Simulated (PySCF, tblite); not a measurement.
# C6H12GeSe: geometry, infrared bands and NMR shifts

What infrared bands and NMR shifts should C6H12GeSe (`C=C(C)[C@@H]1C[Se][CH2][GeH2]1`) show?

Computed with tblite 0.8.0 and PySCF 2.14.0, with density-fitted response routines of our own, on a single molecule in the gas phase. Atoms count from 0, in the outputs and in this text.

### Step 1. The starting structure

20 atoms, charge 0, multiplicity 1; geometry from: force field or distance geometry start.

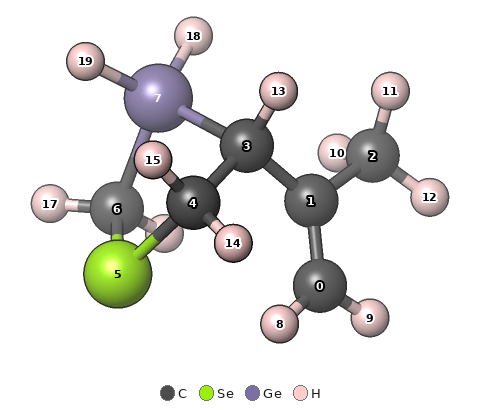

The starting geometry (carbon dark grey, selenium green, germanium purple, hydrogen pink), atoms numbered.

### Step 2. Optimising the geometry with GFN2-xTB

Job settings and geometry (Å):

```
{"job": {"kind": "relax", "xc": "GFN2-xTB", "basis": "xTB"}, "charge": 0, "multiplicity": 1}
C      1.354500    -0.605500    -1.342400
C      1.090900    -0.269900    -0.091400
C      2.077400     0.604400     0.635500
C     -0.097900    -0.723800     0.672200
C     -0.936900    -1.580500    -0.222100
Se    -1.760200    -0.430800    -1.571500
C     -1.630900     1.338900    -0.743900
Ge    -1.331600     0.728900     1.089400
H      0.714000    -1.237500    -1.946700
H      2.262100    -0.197600    -1.777900
H      1.690400     1.638000     0.507600
H      2.160100     0.288000     1.687400
H      3.042000     0.557000     0.111600
H      0.187500    -1.253700     1.618400
H     -0.367000    -2.413900    -0.685500
H     -1.734600    -2.083700     0.405300
H     -0.751200     1.903800    -1.084400
H     -2.579500     1.890000    -0.847100
H     -0.753500     1.789800     2.007500
H     -2.640900     0.069100     1.575100
```

Started as:

```console
$ OMP_NUM_THREADS=1 python probes_run.py task.json out
```

This one command runs all jobs of the session in turn.

Log:

```text
step      E/eV     max force
  0    -652.90135    1.944
  1    -653.04183    0.813
  2    -653.12030    0.709
  3    -653.15769    0.572
  4    -653.19413    0.516
  5    -653.22789    0.420
  6    -653.25976    0.399
  7    -653.28185    0.319
  8    -653.30022    0.291
  9    -653.31363    0.288
 10    -653.32568    0.234
 11    -653.33548    0.207
 12    -653.34262    0.217
 13    -653.34839    0.199
 14    -653.35364    0.206
 15    -653.35870    0.222
 16    -653.36345    0.184
 17    -653.36762    0.177
 18    -653.37166    0.175
 19    -653.37623    0.240
 20    -653.38141    0.251
 21    -653.38684    0.211
 22    -653.39188    0.189
 23    -653.39588    0.196
 24    -653.39854    0.152
 25    -653.40016    0.078
 26    -653.40133    0.074
 27    -653.40246    0.104
 28    -653.40371    0.120
 29    -653.40505    0.095
 30    -653.40645    0.100
 31    -653.40789    0.114
 32    -653.40936    0.115
 33    -653.41073    0.086
 34    -653.41197    0.080
 35    -653.41325    0.097
 36    -653.41466    0.113
 37    -653.41604    0.112
 38    -653.41708    0.074
 39    -653.41772    0.053
 40    -653.41822    0.057
 41    -653.41885    0.082
 42    -653.41975    0.088
 43    -653.42086    0.076
 44    -653.42201    0.073
 45    -653.42308    0.077
 46    -653.42415    0.085
 47    -653.42527    0.074
 48    -653.42633    0.074
 49    -653.42724    0.065
 50    -653.42815    0.081
 51    -653.42931    0.089
 52    -653.43092    0.100
 53    -653.43301    0.110
 54    -653.43535    0.113
 55    -653.43772    0.128
 56    -653.43996    0.106
 57    -653.44224    0.126
 58    -653.44474    0.139
 59    -653.44736    0.099
 60    -653.44970    0.111
 61    -653.44582    0.342
 62    -653.45242    0.097
 63    -653.45329    0.080
 64    -653.45559    0.075
 65    -653.45640    0.077
 66    -653.45734    0.082
 67    -653.45792    0.054
 68    -653.45865    0.056
 69    -653.45949    0.090
 70    -653.46018    0.064
 71    -653.46098    0.072
 72    -653.46204    0.100
 73    -653.46306    0.090
 74    -653.46454    0.109
 75    -653.46656    0.116
 76    -653.46844    0.196
 77    -653.47111    0.156
 78    -653.47211    0.275
 79    -653.47547    0.097
 80    -653.47732    0.085
 81    -653.48062    0.153
 82    -653.48259    0.109
 83    -653.48638    0.134
 84    -653.49043    0.136
 85    -653.49255    0.208
 86    -653.49644    0.128
 87    -653.49959    0.154
 88    -653.50200    0.105
 89    -653.50393    0.086
 90    -653.50548    0.121
 91    -653.50645    0.132
 92    -653.50787    0.072
 93    -653.50904    0.072
 94    -653.51009    0.096
 95    -653.51130    0.071
 96    -653.51251    0.098
 97    -653.51334    0.052
 98    -653.51400    0.053
 99    -653.51467    0.059
100    -653.51531    0.057
101    -653.51584    0.038
102    -653.51621    0.038
103    -653.51648    0.039
104    -653.51675    0.041
105    -653.51707    0.037
106    -653.51748    0.040
107    -653.51794    0.045
108    -653.51842    0.060
109    -653.51892    0.065
110    -653.51944    0.053
111    -653.52000    0.047
112    -653.52057    0.061
113    -653.52110    0.070
114    -653.52158    0.060
115    -653.52190    0.041
116    -653.52217    0.040
117    -653.52235    0.027
118    -653.52260    0.029
119    -653.52275    0.039
120    -653.52305    0.043
121    -653.52331    0.044
122    -653.52365    0.054
123    -653.52402    0.050
124    -653.52432    0.033
125    -653.52448    0.031
126    -653.52458    0.021
127    -653.52469    0.024
128    -653.52480    0.025
129    -653.52491    0.027
130    -653.52504    0.029
131    -653.52519    0.026
132    -653.52539    0.029
133    -653.52559    0.028
134    -653.52575    0.023
135    -653.52587    0.024
136    -653.52599    0.023
137    -653.52613    0.023
138    -653.52628    0.023
139    -653.52642    0.023
140    -653.52653    0.022
141    -653.52661    0.021
142    -653.52667    0.020
143    -653.52672    0.017
144    -653.52677    0.015
145    -653.52681    0.013
146    -653.52683    0.015
147    -653.52684    0.010
148    -653.52685    0.008
```

Along the way: (not every step is listed)

```csv
step,energy from step 0 (eV),largest force (eV/Å)
0,0.0000,1.9439
1,-0.1405,0.8130
2,-0.2190,0.7088
3,-0.2563,0.5724
4,-0.2928,0.5165
5,-0.3265,0.4202
6,-0.3584,0.3988
7,-0.3805,0.3189
8,-0.3989,0.2908
21,-0.4855,0.2109
34,-0.5106,0.0800
47,-0.5239,0.0740
60,-0.5484,0.1108
73,-0.5617,0.0901
86,-0.5951,0.1285
99,-0.6133,0.0593
112,-0.6192,0.0608
125,-0.6231,0.0306
138,-0.6249,0.0230
143,-0.6254,0.0168
144,-0.6254,0.0150
145,-0.6255,0.0130
146,-0.6255,0.0147
147,-0.6255,0.0103
148,-0.6255,0.0085
```

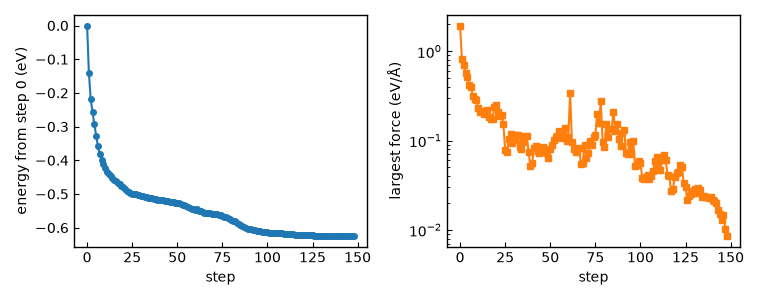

Energy and largest force along the relaxation.

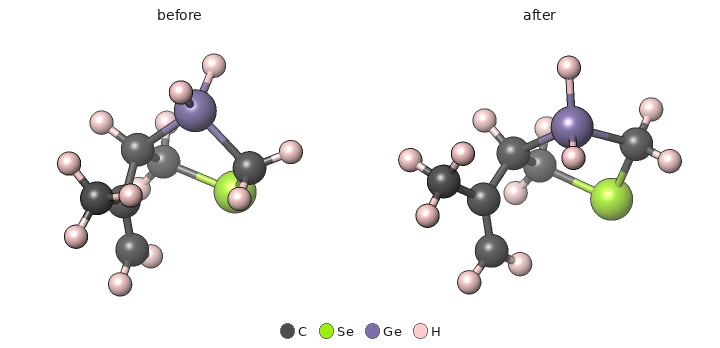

Before and after, at one scale.

Close pairs (by a distance rule), those that changed most:

```csv
bond,before (Å),after (Å),change (Å)
C3–Ge7,1.951,2.015,+0.064
C4–H15,1.133,1.094,-0.039
Ge7–H19,1.545,1.514,-0.031
C6–Ge7,1.955,1.984,+0.029
C3–H13,1.121,1.096,-0.025
C3–C4,1.496,1.519,+0.024
C4–H14,1.111,1.091,-0.020
C4–Se5,1.955,1.973,+0.018
```

The final coordinates are the input of the step that follows.

### Step 3. Harmonic vibrations with GFN2-xTB

Job settings and geometry (Å):

```
{"job": {"kind": "ir", "xc": "GFN2-xTB", "basis": "xTB"}, "charge": 0, "multiplicity": 1}
C      1.718564    -0.442129    -1.256341
C      1.311363    -0.310790    -0.003899
C      2.232127     0.127618     1.094656
C     -0.092770    -0.559697     0.461295
C     -0.947665    -1.424457    -0.449783
Se    -1.786152    -0.397520    -1.910303
C     -2.473850     0.973389    -0.689244
Ge    -1.055705     1.197205     0.680391
H      1.066829    -0.758598    -2.053113
H      2.739316    -0.243365    -1.536061
H      1.781901     0.954959     1.650037
H      2.398288    -0.691029     1.795413
H      3.192339     0.447402     0.699788
H     -0.040151    -1.054172     1.438064
H     -0.374506    -2.227447    -0.915694
H     -1.774963    -1.865851     0.113130
H     -2.657969     1.873484    -1.271848
H     -3.420037     0.624511    -0.273686
H     -0.180132     2.377437     0.364478
H     -1.641977     1.409729     2.059686
```

Log:

```text
mode    cm-1     km/mol
  1      58.9      0.06
  2      72.2      0.89
  3     112.4      1.12
  4     139.6      0.35
  5     158.4      0.07
  6     208.3      1.85
  7     268.9      1.30
  8     288.3      1.03
  9     386.0     12.14
 10     405.2     19.27
 11     453.1      3.87
 12     506.2      1.72
 13     528.8      5.34
 14     550.1     13.90
 15     573.8     17.42
 16     587.3     46.05
 17     623.4    128.95
 18     653.0     75.35
 19     722.1     48.73
 20     743.8     21.50
 21     780.8     28.99
 22     812.6    211.76
 23     886.3     26.29
 24     901.8      4.93
 25     961.4      3.56
 26     982.9     10.18
 27    1005.1      3.61
 28    1034.9      4.48
 29    1057.1      2.34
 30    1079.7      3.82
 31    1089.3      6.26
 32    1146.0      6.70
 33    1206.4      5.38
 34    1223.2     55.87
 35    1309.1     14.59
 36    1397.1      4.55
 37    1404.4      1.43
 38    1416.7      8.55
 39    1438.7      0.94
 40    1473.5      3.59
 41    1481.7      3.94
 42    1723.3     18.55
 43    1892.8    391.97
 44    2004.3    430.62
 45    2891.1     31.99
 46    2930.4     29.79
 47    2943.8     18.28
 48    2955.5     40.17
 49    2971.3     24.26
 50    2990.0     10.69
 51    2998.3     27.91
 52    3049.9     24.07
 53    3101.0     14.75
 54    3122.8     52.29
```

Which atoms move in the most intense modes:

```csv
cm⁻¹,km/mol,atoms
623,128.9,"H18 36 %, H19 21 %, C6 12 %"
653,75.3,"H19 19 %, H9 17 %, H8 16 %, C3 14 %"
722,48.7,"H16 25 %, H17 24 %, C6 24 %, H18 17 %"
813,211.8,"H19 48 %, H18 47 %"
1223,55.9,"C1 26 %, H15 19 %, H13 19 %"
1893,392.0,"H19 84 %, H18 15 %"
2004,430.6,"H18 84 %, H19 15 %"
3123,52.3,"H9 54 %, H8 37 %"
```

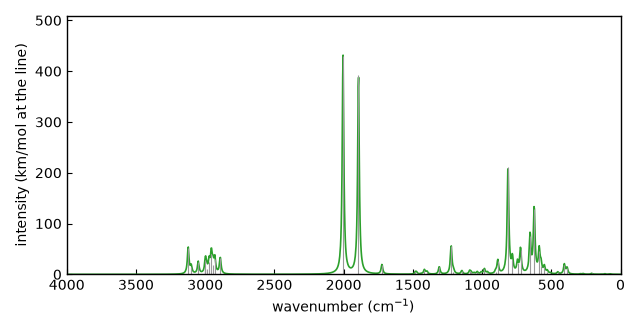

The infrared spectrum from these modes, unscaled. Lines are broadened to a width of 14 cm⁻¹ (Lorentzian).

### Step 4. NMR shieldings: PBE0/pcSseg-1

The job, as its differences from that of step 3:

```diff
@@ -1,2 +1,2 @@
-{"job": {"kind": "ir", "xc": "GFN2-xTB", "basis": "xTB"}, "charge": 0, "multiplicity": 1}
+{"job": {"kind": "nmr", "xc": "PBE0", "basis": "pcSseg-1"}, "charge": 0, "multiplicity": 1}
 C      1.718564    -0.442129    -1.256341
```

Level: GIAO PBE0/pcSseg-1 NMR shielding, non-relativistic, gas phase.

Log:

```text
coarse grid: 75496 points
cycle   1  E = -4712.9599135443  dE = -8.460e-01  |g| = 1.132e+00  |ddm| = 4.328e+00
cycle   2  E = -4712.9300837675  dE =  2.983e-02  |g| = 1.035e+00  |ddm| = 1.203e+00
cycle   3  E = -4713.0500010558  dE = -1.199e-01  |g| = 1.723e-01  |ddm| = 8.354e-01
cycle   4  E = -4713.0546503970  dE = -4.649e-03  |g| = 5.010e-02  |ddm| = 1.814e-01
cycle   5  E = -4713.0552290383  dE = -5.786e-04  |g| = 1.413e-02  |ddm| = 5.240e-02
cycle   6  E = -4713.0552679001  dE = -3.886e-05  |g| = 2.484e-03  |ddm| = 1.295e-02
cycle   7  E = -4713.0552686062  dE = -7.060e-07  |g| = 1.362e-03  |ddm| = 3.356e-03
final grid: 157824 points
cycle   8  E = -4713.0551992274  dE =  8.478e-07  |g| = 2.364e-03  |ddm| = 4.655e-03
cycle   9  E = -4713.0551960388  dE =  3.189e-06  |g| = 4.223e-03  |ddm| = 6.173e-03
cycle  10  E = -4713.0552006565  dE = -4.618e-06  |g| = 1.752e-04  |ddm| = 4.014e-03
cycle  11  E = -4713.0552006643  dE = -7.783e-09  |g| = 1.715e-05  |ddm| = 1.859e-04
cycle  12  E = -4713.0552006643  dE = -4.366e-11  |g| = 6.929e-06  |ddm| = 2.289e-05
converged SCF energy = -4713.0552006643

GIAO shielding tensors (ppm)
atom      isotropic    diamagn.    paramagn.     s11        s22        s33       span
  0 C       72.022     252.576    -180.554    -29.603     83.531    162.136    191.739
  1 C       32.990     259.716    -226.727    -88.934     29.074    158.829    247.763
  2 C      158.202     246.096     -87.894    137.475    149.208    187.923     50.449
  3 C      144.643     248.138    -103.495    118.887    146.906    168.135     49.248
  4 C      144.618     245.541    -100.923    111.048    157.965    164.841     53.793
  5 Se    1502.454    2999.799   -1497.346   1029.072   1361.451   2116.839   1087.767
  6 C      173.028     252.013     -78.985    148.325    177.432    193.328     45.002
  7 Ge    1392.370    2755.032   -1362.662   1171.052   1432.347   1573.711    402.659
  8 H       26.205      32.463      -6.257     21.492     25.020     32.103     10.610
  9 H       26.508      30.384      -3.876     23.870     25.366     30.289      6.419
 10 H       30.164      29.924       0.240     25.035     31.604     33.852      8.817
 11 H       29.758      28.442       1.316     25.957     27.493     35.824      9.867
 12 H       29.846      29.117       0.729     25.570     27.696     36.270     10.700
 13 H       29.180      32.858      -3.678     24.103     27.800     35.637     11.534
 14 H       28.867      30.724      -1.856     23.232     26.663     36.707     13.476
 15 H       28.705      30.423      -1.717     20.933     27.745     37.438     16.505
 16 H       29.749      30.053      -0.304     23.331     26.579     39.336     16.006
 17 H       29.447      29.821      -0.374     21.290     27.063     39.987     18.698
 18 H       27.601      29.589      -1.988     20.469     23.222     39.112     18.644
 19 H       26.829      29.578      -2.749     19.583     21.419     39.485     19.902
```

Wall time 2.3 min (1 thread of Arm Neoverse N1, shared host); peak memory 1.1 GiB.

The references, computed at this level on geometries of the same kind, shield at (ppm): 1H TMS 31.72, 13C TMS 186.9, 77Se Me2Se 1758, 73Ge GeMe4 1331. Their shielding less the atom's gives the shift. The references are single molecules in the gas phase. Atoms listed in one row are averaged.

```csv
atoms,environment,σ (ppm),δ (ppm)
C1,fully substituted alkene carbon,33.0,153.9
C0,terminal =CH2 carbon,72.0,114.9
C4,sp3 CH2 bonded to Se,144.6,42.3
C3,allylic sp3 CH bonded to Ge,144.6,42.3
C2,allylic methyl carbon,158.2,28.7
C6,sp3 CH2 bonded to Ge and Se,173.0,13.9
H8,hydrogen on a terminal =CH2 carbon,26.21,5.51
H9,hydrogen on a terminal =CH2 carbon,26.51,5.21
H19,"hydrogen on a germanium bonded to 2 C, in a 5-membered ring",26.83,4.89
H18,"hydrogen on a germanium bonded to 2 C, in a 5-membered ring",27.60,4.12
H15,hydrogen on an sp3 CH2 bonded to Se,28.71,3.01
H14,hydrogen on an sp3 CH2 bonded to Se,28.87,2.85
H13,hydrogen on an allylic sp3 CH bonded to Ge,29.18,2.54
H17,hydrogen on an sp3 CH2 bonded to Ge and Se,29.45,2.27
H16,hydrogen on an sp3 CH2 bonded to Ge and Se,29.75,1.97
"H10, H11, H12",hydrogen on an allylic methyl carbon,29.92,1.79
Se5,"selenium bonded to 2 C, in a 5-membered ring",1502,256
Ge7,"germanium bonded to 2 C, 2 H, in a 5-membered ring",1392,-61
```

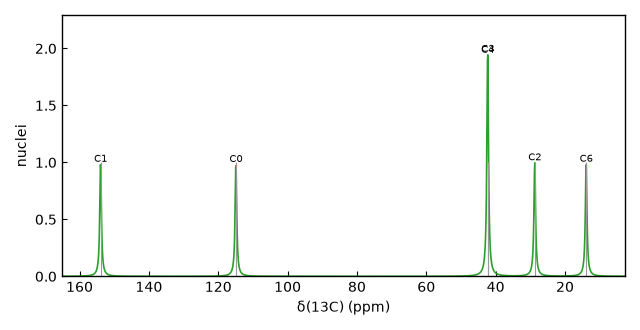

13C lines at the computed shifts, without couplings. Lines are broadened to a width of 0.56 ppm (Lorentzian).

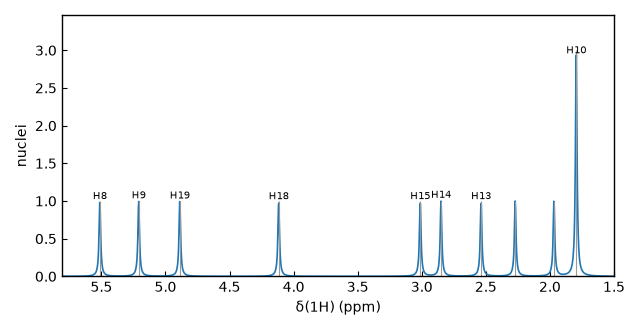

1H lines at the computed shifts, without couplings. Lines are broadened to a width of 0.01 ppm (Lorentzian).

Charges from the same density, by scheme (e):

```csv
atoms,Mulliken,IAO,Hirshfeld,ESP fit
C0,-0.05,-0.35,-0.13,-0.79
C1,-0.38,0.03,0.00,0.29
C2,-0.15,-0.42,-0.12,-0.44
C3,-0.45,-0.33,-0.10,0.10
C4,-0.20,-0.36,-0.09,-0.54
Se5,-0.11,0.12,0.03,-0.12
C6,-0.51,-0.62,-0.18,-0.38
Ge7,0.48,0.61,0.33,0.33
```

Mulliken charges:

C0 -0.05; C1 -0.38; C2 -0.15; C3 -0.45; C4 -0.20; Se5 -0.11; C6 -0.51; Ge7 0.48; H8 0.11; H9 0.10; H10 0.12; H11 0.13; H12 0.12; H13 0.14; H14 0.15; H15 0.15; H16 0.17; H17 0.17; H18 0.00; H19 -0.01

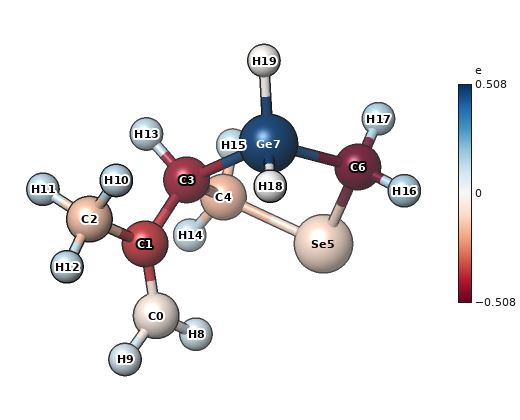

Mulliken charges, as colours on the atoms.

Mayer bond orders: C0–C1 2.00, C1–C2 1.05, C1–C3 0.97, C3–C4 1.01, C4–Se5 1.01, Se5–C6 1.00, C6–Ge7 0.91, Ge7–C3 0.86.

Ring of atoms C3, C4, Se5, C6, Ge7: NICS(0) -7.0, NICS(1) -4.1, NICS(1)zz -1.8 ppm (means of both faces).

Orbitals, density, ELF and potential are computed afterwards from the orbital file.

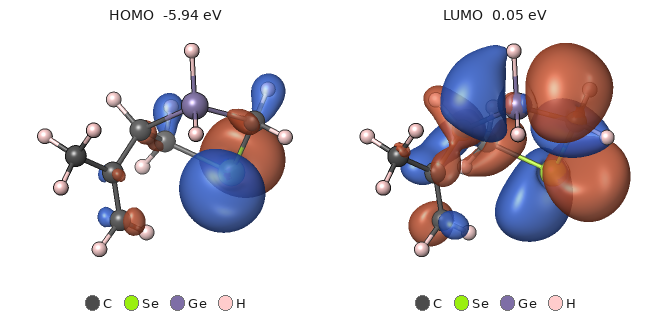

PBE0/pcSseg-1 orbitals near the gap, drawn at the value that encloses 70 % of each; the two colours are the two signs.

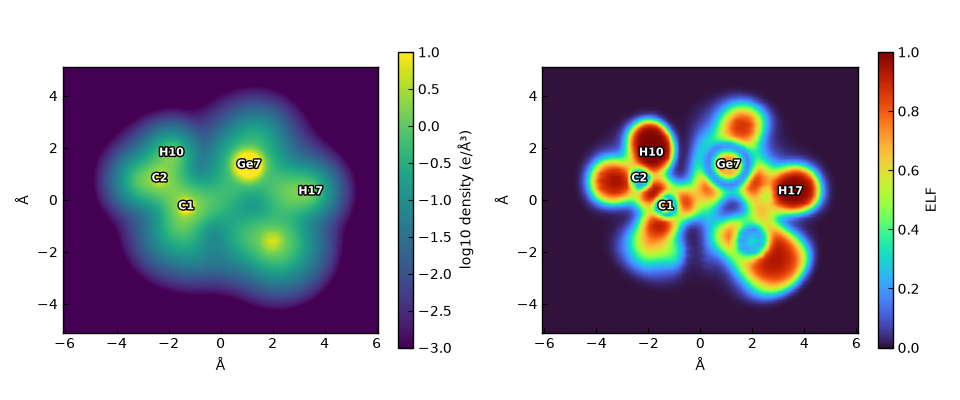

Density (left) and ELF (right) in a plane through or near 5 of the atoms.

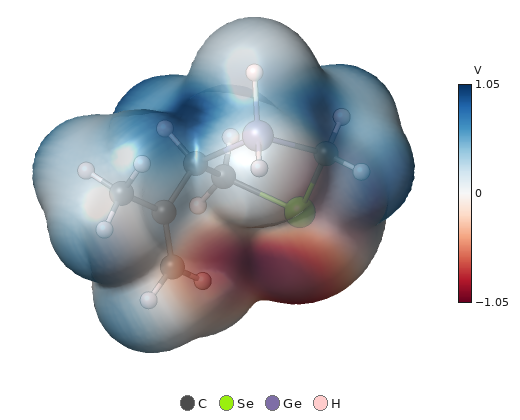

Electrostatic potential on the surface of density 0.002 e/bohr³; red is low, blue high. It runs from -1.05 V near Se5 to 0.95 V near H10.

### Step 5. Summary of results

| quantity | value |
| --- | --- |
| strongest single infrared mode (GFN2-xTB) | 2004 cm⁻¹, 431 km/mol |
| zero-point energy (GFN2-xTB) | 96.8 kcal/mol |
| 13C shifts against TMS (PBE0/pcSseg-1) | 153.9, 114.9, 42.3, 42.3, 28.7, 13.9 ppm |
| 1H shifts against TMS (PBE0/pcSseg-1, means over atoms taken as alike) | 5.51, 5.21, 4.89, 4.12, 3.01, 2.85, 2.54, 2.27, 1.97, 1.79 ppm |
| 77Se shifts against Me2Se (PBE0/pcSseg-1) | 256 ppm |
| 73Ge shifts against GeMe4 (PBE0/pcSseg-1) | -61 ppm |
| surface potential, least and greatest | -1.05 V and 0.95 V |

What this shows: Relaxing lowered the energy by 0.625 eV in 148 steps; the close pair that moved most is C3–Ge7, from 1.951 to 2.015 Å. All 54 modes are real, so the xTB geometry is a minimum. The strongest single mode, at 2004 cm⁻¹, moves mainly H18. GFN2-xTB is a fitted tight-binding method: band positions and strengths are rough. Its intensities can rank the bands wrongly. The most deshielded carbon is C1 (fully substituted alkene carbon), at 153.9 ppm: an sp2 carbon of a C=C bond. At PBE0/pcSseg-1: The largest span, 1088 ppm, is at Se5, where the paramagnetic term is -1497 ppm. Spin-orbit coupling is left out, which matters for shieldings and couplings at and beside the heavy atoms.
